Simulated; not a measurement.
# Bands of honeycomb PAs monolayer along high-symmetry lines

Honeycomb PAs monolayer, with a = 3.423 Å in the plane. The plot shows bands taken from a PBE calculation by the program (a plane-wave cutoff of 420 eV and 18 × 18 × 1 k-points). Zero is the top of the valence band.

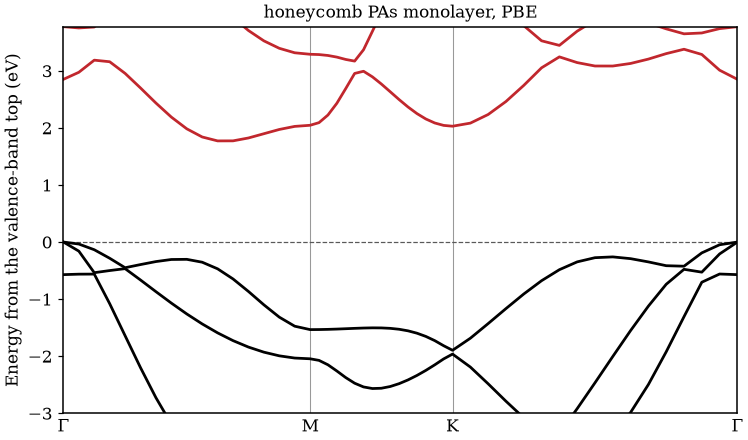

**Where on the path does the valence band peak?** At Γ.

**Where does the lowest empty state lie?** Between M and Γ (about 38 % of the way from M).

**Is the gap on this path direct, and how large is it?** Indirect, 1.77 eV; the smallest vertical gap is 2.19 eV.

Gaps from PBE tend to fall short of measured ones, often by a third or more. The run leaves out spin–orbit coupling, which splits some of these bands by up to a few tenths of an eV.

Cost of the run (SCF, bands and DOS, PBE-D3(BJ), AsP, 2 atoms, k-mesh 18×18×1, cutoff 420 eV): 5.4 s of wall time on 2 threads of Intel Xeon Platinum 8559C (Emerald Rapids), shared host.
